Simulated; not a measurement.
# Molecular dynamics, with input and output: C2H10OSi (part 1 of 3)

C2H10OSi, computed with UKS B3LYP-D4/6-31G*.

It belongs to a series of runs on one base structure; here: dynamics from the highest image of the converged band.

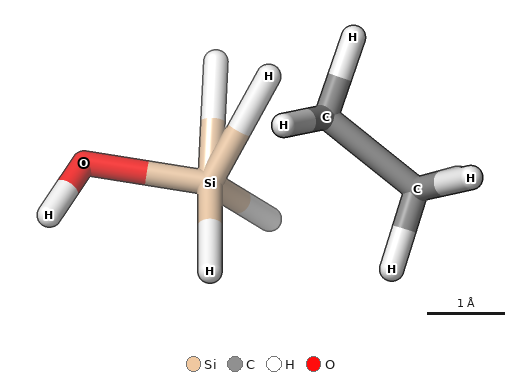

Figure 1. The starting structure (stick view, seen at a tilt). Bond lengths as drawn: C–C 1.53 Å, C–H 1.10 Å, H–O 0.97 Å, H–Si 1.48 to 1.70 Å and O–Si 1.67 Å.

The input
```yaml
crystal:
  periodic: [false, false, false]
  atoms:
    - { symbol: Si, position_ang: [-0.696756, 0.472512, 0.902122] }
    - { symbol: C, position_ang: [0.623896, -0.718449, -0.366835] }
    - { symbol: C, position_ang: [0.788207, 0.111682, -1.641898] }
    - { symbol: H, position_ang: [-1.739778, 0.238011, -0.169306] }
    - { symbol: H, position_ang: [-0.219002, 1.857326, 0.683356] }
    - { symbol: O, position_ang: [-1.616541, 0.020641, 2.226138] }
    - { symbol: H, position_ang: [0.744425, -0.256551, 0.961391] }
    - { symbol: H, position_ang: [0.611646, 0.1984, 1.960188] }
    - { symbol: H, position_ang: [1.595155, -1.162412, -0.086327] }
    - { symbol: H, position_ang: [-0.056045, -1.56898, -0.494556] }
    - { symbol: H, position_ang: [1.48522, 0.942016, -1.487118] }
    - { symbol: H, position_ang: [1.177506, -0.498226, -2.466613] }
    - { symbol: H, position_ang: [-0.170316, 0.532314, -1.965746] }
    - { symbol: H, position_ang: [-2.527816, -0.168184, 1.945204] }
magnetization:
  spin_polarized: true
basis:
  gaussian: { orbitals: "6-31G*" }
hamiltonian:
  xc: b3lyp
  dispersion: d4
md:
  timestep: 0.5
  n_steps: 200
  ensemble: nve
  temperature: 100.0
  initial_velocities: maxwell_boltzmann
  seed: 8885
```

Run on 2 threads of AMD EPYC (Zen 5), 24 GiB of memory available, shared host.

Launch command:
```bash
dft run input.yaml --threads 2 --pin off --max-ram 3072MiB --backend cpu --events-out ev --progress --plain --runs-dir out
```

Log
```
Engine: dft, x86_64-unknown-linux-gnu
Functional definition: B3LYP
  parameter a0 = 0.2
  parameter ax = 0.72
  parameter ac = 0.81
  exchange = (1 - a0 - ax)*slater_x + ax*b88_x + a0*exact_x
  correlation = (1 - ac)*vwn_rpa_c + ac*lyp_c
982 factors; integrals over basis functions are off by at most 5.6e-4 eV
mean field evaluation 1: about -12150.6760 eV, gradient 4.6e1 eV
mean field evaluation 2: about -12138.3071 eV, gradient 7.1e1 eV
mean field evaluation 4: about -12159.2422 eV, gradient 3.6e0 eV
mean field evaluation 8: about -12159.3169 eV, gradient 3.6e-2 eV
mean field -12159.31691533 eV, -446.8466547574 hartree, gradient 7.2e-5 eV, S^2 0.000000; 0 other end points of the search recorded, 0 dependent functions left out
the calculation of the forces begins
reference -12159.31714241 eV, -446.8466631023 hartree; 22, 22 occupied and 62, 62 virtual orbitals, 982 factors
md step     0: t =     0.00 fs  T =   100.0 K  F+E_penalty+E_count = -12159.71358654 eV  E_kin = 0.155112 eV  conserved = -12159.55847454 eV  (26 SCF iters)
these checks for a lower state are left out or cut short: starts, cluster_reference, orbital_swaps, neighbouring_geometries, increment
982 factors; integrals over basis functions are off by at most 5.6e-4 eV
mean field evaluation 16: about -12159.2960 eV, gradient 4.5e-1 eV
mean field -12159.31224700 eV, -446.8464831994 hartree, gradient 7.0e-6 eV, S^2 0.000000; 0 other end points of the search recorded, 0 dependent functions left out
the calculation of the forces begins
reference -12159.31247420 eV, -446.8464915488 hartree; 22, 22 occupied and 62, 62 virtual orbitals, 982 factors
md step     1: t =     0.50 fs  T =    97.1 K  F+E_penalty+E_count = -12159.70896262 eV  E_kin = 0.150586 eV  conserved = -12159.55837695 eV  (26 SCF iters)
[... from here on the SCF iterations and repeated set-up lines of each step are left out, up to the last step ...]
md step     2: t =     1.00 fs  T =    89.1 K  F+E_penalty+E_count = -12159.69644950 eV  E_kin = 0.138280 eV  conserved = -12159.55816914 eV  (27 SCF iters)
md step     3: t =     1.50 fs  T =    78.2 K  F+E_penalty+E_count = -12159.67923631 eV  E_kin = 0.121322 eV  conserved = -12159.55791448 eV  (27 SCF iters)
md step     4: t =     2.00 fs  T =    66.8 K  F+E_penalty+E_count = -12159.66128657 eV  E_kin = 0.103606 eV  conserved = -12159.55768057 eV  (25 SCF iters)
md step     5: t =     2.50 fs  T =    57.2 K  F+E_penalty+E_count = -12159.64626659 eV  E_kin = 0.088744 eV  conserved = -12159.55752303 eV  (25 SCF iters)
md step     6: t =     3.00 fs  T =    51.0 K  F+E_penalty+E_count = -12159.63665830 eV  E_kin = 0.079185 eV  conserved = -12159.55747367 eV  (25 SCF iters)
md step     7: t =     3.50 fs  T =    48.8 K  F+E_penalty+E_count = -12159.63324653 eV  E_kin = 0.075711 eV  conserved = -12159.55753543 eV  (24 SCF iters)
md step     8: t =     4.00 fs  T =    49.9 K  F+E_penalty+E_count = -12159.63506822 eV  E_kin = 0.077384 eV  conserved = -12159.55768399 eV  (26 SCF iters)
md step     9: t =     4.50 fs  T =    52.8 K  F+E_penalty+E_count = -12159.63979685 eV  E_kin = 0.081921 eV  conserved = -12159.55787574 eV  (25 SCF iters)
md step    10: t =     5.00 fs  T =    55.7 K  F+E_penalty+E_count = -12159.64443925 eV  E_kin = 0.086381 eV  conserved = -12159.55805817 eV  (27 SCF iters)
md step    11: t =     5.50 fs  T =    56.7 K  F+E_penalty+E_count = -12159.64617671 eV  E_kin = 0.087997 eV  conserved = -12159.55818016 eV  (27 SCF iters)
md step    12: t =     6.00 fs  T =    54.8 K  F+E_penalty+E_count = -12159.64317944 eV  E_kin = 0.084978 eV  conserved = -12159.55820150 eV  (26 SCF iters)
md step    13: t =     6.50 fs  T =    49.7 K  F+E_penalty+E_count = -12159.63522693 eV  E_kin = 0.077122 eV  conserved = -12159.55810511 eV  (27 SCF iters)
md step    14: t =     7.00 fs  T =    42.6 K  F+E_penalty+E_count = -12159.62394207 eV  E_kin = 0.066031 eV  conserved = -12159.55791058 eV  (27 SCF iters)
md step    15: t =     7.50 fs  T =    35.3 K  F+E_penalty+E_count = -12159.61244490 eV  E_kin = 0.054765 eV  conserved = -12159.55768014 eV  (25 SCF iters)
md step    16: t =     8.00 fs  T =    30.2 K  F+E_penalty+E_count = -12159.60435898 eV  E_kin = 0.046855 eV  conserved = -12159.55750399 eV  (26 SCF iters)
md step    17: t =     8.50 fs  T =    29.0 K  F+E_penalty+E_count = -12159.60242108 eV  E_kin = 0.044961 eV  conserved = -12159.55746029 eV  (25 SCF iters)
md step    18: t =     9.00 fs  T =    32.1 K  F+E_penalty+E_count = -12159.60729909 eV  E_kin = 0.049728 eV  conserved = -12159.55757095 eV  (26 SCF iters)
md step    19: t =     9.50 fs  T =    38.3 K  F+E_penalty+E_count = -12159.61726886 eV  E_kin = 0.059482 eV  conserved = -12159.55778636 eV  (24 SCF iters)
md step    20: t =    10.00 fs  T =    45.7 K  F+E_penalty+E_count = -12159.62896756 eV  E_kin = 0.070955 eV  conserved = -12159.55801297 eV  (28 SCF iters)
md step    21: t =    10.50 fs  T =    52.0 K  F+E_penalty+E_count = -12159.63881549 eV  E_kin = 0.080653 eV  conserved = -12159.55816286 eV  (27 SCF iters)
md step    22: t =    11.00 fs  T =    55.6 K  F+E_penalty+E_count = -12159.64437749 eV  E_kin = 0.086187 eV  conserved = -12159.55818999 eV  (27 SCF iters)
md step    23: t =    11.50 fs  T =    56.1 K  F+E_penalty+E_count = -12159.64511090 eV  E_kin = 0.087014 eV  conserved = -12159.55809663 eV  (26 SCF iters)
md step    24: t =    12.00 fs  T =    54.4 K  F+E_penalty+E_count = -12159.64236871 eV  E_kin = 0.084449 eV  conserved = -12159.55791989 eV  (27 SCF iters)
md step    25: t =    12.50 fs  T =    52.3 K  F+E_penalty+E_count = -12159.63884794 eV  E_kin = 0.081136 eV  conserved = -12159.55771165 eV  (27 SCF iters)
md step    26: t =    13.00 fs  T =    51.7 K  F+E_penalty+E_count = -12159.63778588 eV  E_kin = 0.080264 eV  conserved = -12159.55752157 eV  (27 SCF iters)
md step    27: t =    13.50 fs  T =    54.7 K  F+E_penalty+E_count = -12159.64217163 eV  E_kin = 0.084785 eV  conserved = -12159.55738636 eV  (25 SCF iters)
md step    28: t =    14.00 fs  T =    62.4 K  F+E_penalty+E_count = -12159.65415593 eV  E_kin = 0.096832 eV  conserved = -12159.55732383 eV  (25 SCF iters)
md step    29: t =    14.50 fs  T =    75.7 K  F+E_penalty+E_count = -12159.67475869 eV  E_kin = 0.117426 eV  conserved = -12159.55733245 eV  (27 SCF iters)
md step    30: t =    15.00 fs  T =    94.4 K  F+E_penalty+E_count = -12159.70389127 eV  E_kin = 0.146496 eV  conserved = -12159.55739483 eV  (26 SCF iters)
md step    31: t =    15.50 fs  T =   118.1 K  F+E_penalty+E_count = -12159.74064245 eV  E_kin = 0.183158 eV  conserved = -12159.55748431 eV  (28 SCF iters)
md step    32: t =    16.00 fs  T =   145.8 K  F+E_penalty+E_count = -12159.78372887 eV  E_kin = 0.226155 eV  conserved = -12159.55757351 eV  (27 SCF iters)
md step    33: t =    16.50 fs  T =   176.9 K  F+E_penalty+E_count = -12159.83197603 eV  E_kin = 0.274331 eV  conserved = -12159.55764537 eV  (28 SCF iters, 3 dispersion substeps)
md step    34: t =    17.00 fs  T =   210.8 K  F+E_penalty+E_count = -12159.88464814 eV  E_kin = 0.326937 eV  conserved = -12159.55771090 eV  (27 SCF iters, 3 dispersion substeps)
md step    35: t =    17.50 fs  T =   247.3 K  F+E_penalty+E_count = -12159.94136307 eV  E_kin = 0.383533 eV  conserved = -12159.55783035 eV  (26 SCF iters, 3 dispersion substeps)
md step    36: t =    18.00 fs  T =   285.7 K  F+E_penalty+E_count = -12160.00127493 eV  E_kin = 0.443148 eV  conserved = -12159.55812739 eV  (26 SCF iters, 3 dispersion substeps)
md step    37: t =    18.50 fs  T =   324.0 K  F+E_penalty+E_count = -12160.06136180 eV  E_kin = 0.502603 eV  conserved = -12159.55875873 eV  (26 SCF iters, 3 dispersion substeps)
md step    38: t =    19.00 fs  T =   357.5 K  F+E_penalty+E_count = -12160.11434646 eV  E_kin = 0.554557 eV  conserved = -12159.55978911 eV  (26 SCF iters, 3 dispersion substeps)
md step    39: t =    19.50 fs  T =   378.6 K  F+E_penalty+E_count = -12160.14816893 eV  E_kin = 0.587212 eV  conserved = -12159.56095663 eV  (26 SCF iters, 3 dispersion substeps)
md step    40: t =    20.00 fs  T =   379.6 K  F+E_penalty+E_count = -12160.15031853 eV  E_kin = 0.588828 eV  conserved = -12159.56149052 eV  (26 SCF iters, 3 dispersion substeps)
md step    41: t =    20.50 fs  T =   360.2 K  F+E_penalty+E_count = -12160.11907073 eV  E_kin = 0.558641 eV  conserved = -12159.56042999 eV  (26 SCF iters, 3 dispersion substeps)
md step    42: t =    21.00 fs  T =   334.1 K  F+E_penalty+E_count = -12160.07605679 eV  E_kin = 0.518274 eV  conserved = -12159.55778289 eV  (28 SCF iters, 3 dispersion substeps)
md step    43: t =    21.50 fs  T =   327.6 K  F+E_penalty+E_count = -12160.06369388 eV  E_kin = 0.508211 eV  conserved = -12159.55548303 eV  (27 SCF iters, 3 dispersion substeps)
md step    44: t =    22.00 fs  T =   361.3 K  F+E_penalty+E_count = -12160.11637558 eV  E_kin = 0.560491 eV  conserved = -12159.55588416 eV  (27 SCF iters, 3 dispersion substeps)
md step    45: t =    22.50 fs  T =   431.4 K  F+E_penalty+E_count = -12160.22791102 eV  E_kin = 0.669119 eV  conserved = -12159.55879217 eV  (27 SCF iters, 3 dispersion substeps)
md step    46: t =    23.00 fs  T =   511.1 K  F+E_penalty+E_count = -12160.35446271 eV  E_kin = 0.792799 eV  conserved = -12159.56166390 eV  (27 SCF iters, 3 dispersion substeps)
md step    47: t =    23.50 fs  T =   572.3 K  F+E_penalty+E_count = -12160.45037326 eV  E_kin = 0.887732 eV  conserved = -12159.56264117 eV  (27 SCF iters, 3 dispersion substeps)
md step    48: t =    24.00 fs  T =   602.5 K  F+E_penalty+E_count = -12160.49639715 eV  E_kin = 0.934576 eV  conserved = -12159.56182099 eV  (27 SCF iters, 3 dispersion substeps)
md step    49: t =    24.50 fs  T =   606.3 K  F+E_penalty+E_count = -12160.50067617 eV  E_kin = 0.940451 eV  conserved = -12159.56022517 eV  (26 SCF iters, 3 dispersion substeps)
md step    50: t =    25.00 fs  T =   597.0 K  F+E_penalty+E_count = -12160.48477976 eV  E_kin = 0.926068 eV  conserved = -12159.55871176 eV  (27 SCF iters, 3 dispersion substeps)
md step    51: t =    25.50 fs  T =   588.6 K  F+E_penalty+E_count = -12160.47064776 eV  E_kin = 0.912974 eV  conserved = -12159.55767410 eV  (27 SCF iters, 3 dispersion substeps)
md step    52: t =    26.00 fs  T =   591.0 K  F+E_penalty+E_count = -12160.47393597 eV  E_kin = 0.916770 eV  conserved = -12159.55716601 eV  (27 SCF iters, 3 dispersion substeps)
md step    53: t =    26.50 fs  T =   609.6 K  F+E_penalty+E_count = -12160.50257155 eV  E_kin = 0.945490 eV  conserved = -12159.55708184 eV  (27 SCF iters, 3 dispersion substeps)
md step    54: t =    27.00 fs  T =   645.2 K  F+E_penalty+E_count = -12160.55798880 eV  E_kin = 1.000714 eV  conserved = -12159.55727496 eV  (27 SCF iters, 3 dispersion substeps)
md step    55: t =    27.50 fs  T =   696.0 K  F+E_penalty+E_count = -12160.63720387 eV  E_kin = 1.079582 eV  conserved = -12159.55762161 eV  (28 SCF iters, 3 dispersion substeps)
md step    56: t =    28.00 fs  T =   758.6 K  F+E_penalty+E_count = -12160.73467963 eV  E_kin = 1.176626 eV  conserved = -12159.55805360 eV  (27 SCF iters, 3 dispersion substeps)
md step    57: t =    28.50 fs  T =   828.3 K  F+E_penalty+E_count = -12160.84343453 eV  E_kin = 1.284864 eV  conserved = -12159.55857042 eV  (26 SCF iters, 3 dispersion substeps)
md step    58: t =    29.00 fs  T =   900.0 K  F+E_penalty+E_count = -12160.95519297 eV  E_kin = 1.395967 eV  conserved = -12159.55922562 eV  (26 SCF iters, 3 dispersion substeps)
md step    59: t =    29.50 fs  T =   966.9 K  F+E_penalty+E_count = -12161.05982632 eV  E_kin = 1.499768 eV  conserved = -12159.56005796 eV  (26 SCF iters, 3 dispersion substeps)
md step    60: t =    30.00 fs  T =  1021.3 K  F+E_penalty+E_count = -12161.14516213 eV  E_kin = 1.584212 eV  conserved = -12159.56094968 eV  (26 SCF iters, 3 dispersion substeps)
md step    61: t =    30.50 fs  T =  1055.9 K  F+E_penalty+E_count = -12161.19923210 eV  E_kin = 1.637758 eV  conserved = -12159.56147407 eV  (26 SCF iters, 3 dispersion substeps)
md step    62: t =    31.00 fs  T =  1067.6 K  F+E_penalty+E_count = -12161.21688274 eV  E_kin = 1.655915 eV  conserved = -12159.56096775 eV  (26 SCF iters, 3 dispersion substeps)
md step    63: t =    31.50 fs  T =  1063.7 K  F+E_penalty+E_count = -12161.20903916 eV  E_kin = 1.649923 eV  conserved = -12159.55911571 eV  (28 SCF iters, 3 dispersion substeps)
md step    64: t =    32.00 fs  T =  1063.2 K  F+E_penalty+E_count = -12161.20585165 eV  E_kin = 1.649086 eV  conserved = -12159.55676571 eV  (26 SCF iters, 3 dispersion substeps)
md step    65: t =    32.50 fs  T =  1087.8 K  F+E_penalty+E_count = -12161.24308744 eV  E_kin = 1.687380 eV  conserved = -12159.55570790 eV  (26 SCF iters, 3 dispersion substeps)
md step    66: t =    33.00 fs  T =  1147.2 K  F+E_penalty+E_count = -12161.33636545 eV  E_kin = 1.779477 eV  conserved = -12159.55688819 eV  (26 SCF iters, 3 dispersion substeps)
md step    67: t =    33.50 fs  T =  1230.5 K  F+E_penalty+E_count = -12161.46796262 eV  E_kin = 1.908702 eV  conserved = -12159.55926103 eV  (27 SCF iters, 3 dispersion substeps)
md step    68: t =    34.00 fs  T =  1315.4 K  F+E_penalty+E_count = -12161.60138615 eV  E_kin = 2.040325 eV  conserved = -12159.56106140 eV  (27 SCF iters, 3 dispersion substeps)
md step    69: t =    34.50 fs  T =  1383.2 K  F+E_penalty+E_count = -12161.70696057 eV  E_kin = 2.145459 eV  conserved = -12159.56150203 eV  (26 SCF iters, 3 dispersion substeps)
md step    70: t =    35.00 fs  T =  1427.2 K  F+E_penalty+E_count = -12161.77469526 eV  E_kin = 2.213793 eV  conserved = -12159.56090225 eV  (26 SCF iters, 3 dispersion substeps)
md step    71: t =    35.50 fs  T =  1451.3 K  F+E_penalty+E_count = -12161.81099381 eV  E_kin = 2.251077 eV  conserved = -12159.55991693 eV  (26 SCF iters, 3 dispersion substeps)
md step    72: t =    36.00 fs  T =  1463.7 K  F+E_penalty+E_count = -12161.82936910 eV  E_kin = 2.270358 eV  conserved = -12159.55901082 eV  (26 SCF iters, 3 dispersion substeps)
md step    73: t =    36.50 fs  T =  1473.0 K  F+E_penalty+E_count = -12161.84318682 eV  E_kin = 2.284815 eV  conserved = -12159.55837191 eV  (26 SCF iters, 3 dispersion substeps)
md step    74: t =    37.00 fs  T =  1485.6 K  F+E_penalty+E_count = -12161.86232973 eV  E_kin = 2.304316 eV  conserved = -12159.55801368 eV  (26 SCF iters, 3 dispersion substeps)
md step    75: t =    37.50 fs  T =  1505.2 K  F+E_penalty+E_count = -12161.89258242 eV  E_kin = 2.334698 eV  conserved = -12159.55788429 eV  (26 SCF iters, 3 dispersion substeps)
md step    76: t =    38.00 fs  T =  1533.2 K  F+E_penalty+E_count = -12161.93617801 eV  E_kin = 2.378246 eV  conserved = -12159.55793171 eV  (26 SCF iters, 3 dispersion substeps)
md step    77: t =    38.50 fs  T =  1569.4 K  F+E_penalty+E_count = -12161.99248673 eV  E_kin = 2.434354 eV  conserved = -12159.55813269 eV  (26 SCF iters, 3 dispersion substeps)
md step    78: t =    39.00 fs  T =  1611.6 K  F+E_penalty+E_count = -12162.05835672 eV  E_kin = 2.499856 eV  conserved = -12159.55850097 eV  (26 SCF iters, 3 dispersion substeps)
md step    79: t =    39.50 fs  T =  1656.2 K  F+E_penalty+E_count = -12162.12798586 eV  E_kin = 2.568912 eV  conserved = -12159.55907377 eV  (26 SCF iters, 3 dispersion substeps)
md step    80: t =    40.00 fs  T =  1697.3 K  F+E_penalty+E_count = -12162.19255632 eV  E_kin = 2.632690 eV  conserved = -12159.55986601 eV  (26 SCF iters, 3 dispersion substeps)
md step    81: t =    40.50 fs  T =  1727.5 K  F+E_penalty+E_count = -12162.24038193 eV  E_kin = 2.679614 eV  conserved = -12159.56076783 eV  (26 SCF iters, 3 dispersion substeps)
md step    82: t =    41.00 fs  T =  1739.2 K  F+E_penalty+E_count = -12162.25906218 eV  E_kin = 2.697646 eV  conserved = -12159.56141592 eV  (26 SCF iters, 3 dispersion substeps)
md step    83: t =    41.50 fs  T =  1727.8 K  F+E_penalty+E_count = -12162.24129727 eV  E_kin = 2.680098 eV  conserved = -12159.56119968 eV  (26 SCF iters, 3 dispersion substeps)
md step    84: t =    42.00 fs  T =  1698.1 K  F+E_penalty+E_count = -12162.19365231 eV  E_kin = 2.633957 eV  conserved = -12159.55969563 eV  (26 SCF iters, 3 dispersion substeps)
md step    85: t =    42.50 fs  T =  1665.9 K  F+E_penalty+E_count = -12162.14149061 eV  E_kin = 2.584033 eV  conserved = -12159.55745745 eV  (28 SCF iters, 3 dispersion substeps)
md step    86: t =    43.00 fs  T =  1652.6 K  F+E_penalty+E_count = -12162.11942441 eV  E_kin = 2.563306 eV  conserved = -12159.55611867 eV  (27 SCF iters, 3 dispersion substeps)
md step    87: t =    43.50 fs  T =  1670.1 K  F+E_penalty+E_count = -12162.14743076 eV  E_kin = 2.590528 eV  conserved = -12159.55690273 eV  (27 SCF iters, 3 dispersion substeps)
md step    88: t =    44.00 fs  T =  1711.4 K  F+E_penalty+E_count = -12162.21374896 eV  E_kin = 2.654601 eV  conserved = -12159.55914799 eV  (27 SCF iters, 3 dispersion substeps)
md step    89: t =    44.50 fs  T =  1755.5 K  F+E_penalty+E_count = -12162.28416190 eV  E_kin = 2.723067 eV  conserved = -12159.56109441 eV  (27 SCF iters, 3 dispersion substeps)
md step    90: t =    45.00 fs  T =  1782.9 K  F+E_penalty+E_count = -12162.32723926 eV  E_kin = 2.765539 eV  conserved = -12159.56170067 eV  (26 SCF iters, 3 dispersion substeps)
md step    91: t =    45.50 fs  T =  1785.5 K  F+E_penalty+E_count = -12162.33060767 eV  E_kin = 2.769486 eV  conserved = -12159.56112143 eV  (26 SCF iters, 3 dispersion substeps)
md step    92: t =    46.00 fs  T =  1766.6 K  F+E_penalty+E_count = -12162.30014914 eV  E_kin = 2.740132 eV  conserved = -12159.56001682 eV  (27 SCF iters, 3 dispersion substeps)
md step    93: t =    46.50 fs  T =  1735.5 K  F+E_penalty+E_count = -12162.25085944 eV  E_kin = 2.691934 eV  conserved = -12159.55892541 eV  (27 SCF iters, 3 dispersion substeps)
md step    94: t =    47.00 fs  T =  1702.3 K  F+E_penalty+E_count = -12162.19861746 eV  E_kin = 2.640519 eV  conserved = -12159.55809891 eV  (27 SCF iters, 3 dispersion substeps)
md step    95: t =    47.50 fs  T =  1675.1 K  F+E_penalty+E_count = -12162.15592953 eV  E_kin = 2.598347 eV  conserved = -12159.55758266 eV  (26 SCF iters, 3 dispersion substeps)
md step    96: t =    48.00 fs  T =  1659.1 K  F+E_penalty+E_count = -12162.13082431 eV  E_kin = 2.573492 eV  conserved = -12159.55733187 eV  (27 SCF iters, 3 dispersion substeps)
md step    97: t =    48.50 fs  T =  1656.9 K  F+E_penalty+E_count = -12162.12727575 eV  E_kin = 2.569987 eV  conserved = -12159.55728839 eV  (27 SCF iters, 3 dispersion substeps)
md step    98: t =    49.00 fs  T =  1668.8 K  F+E_penalty+E_count = -12162.14598452 eV  E_kin = 2.588569 eV  conserved = -12159.55741512 eV  (27 SCF iters, 3 dispersion substeps)
md step    99: t =    49.50 fs  T =  1693.7 K  F+E_penalty+E_count = -12162.18491118 eV  E_kin = 2.627201 eV  conserved = -12159.55771026 eV  (27 SCF iters, 3 dispersion substeps)
md step   100: t =    50.00 fs  T =  1728.5 K  F+E_penalty+E_count = -12162.23933286 eV  E_kin = 2.681133 eV  conserved = -12159.55819996 eV  (27 SCF iters, 3 dispersion substeps)
md step   101: t =    50.50 fs  T =  1768.1 K  F+E_penalty+E_count = -12162.30152057 eV  E_kin = 2.742604 eV  conserved = -12159.55891667 eV  (26 SCF iters, 3 dispersion substeps)
md step   102: t =    51.00 fs  T =  1805.5 K  F+E_penalty+E_count = -12162.36043522 eV  E_kin = 2.800593 eV  conserved = -12159.55984172 eV  (27 SCF iters, 3 dispersion substeps)
```

Timing: the B3LYP-D4/6-31G* dynamics run behind this (14 atoms in its input) took 3.7 min (wall time) on 2 threads of AMD EPYC 9B45 (Zen 5). The machine was shared, so the time is rough. The program was a development build.
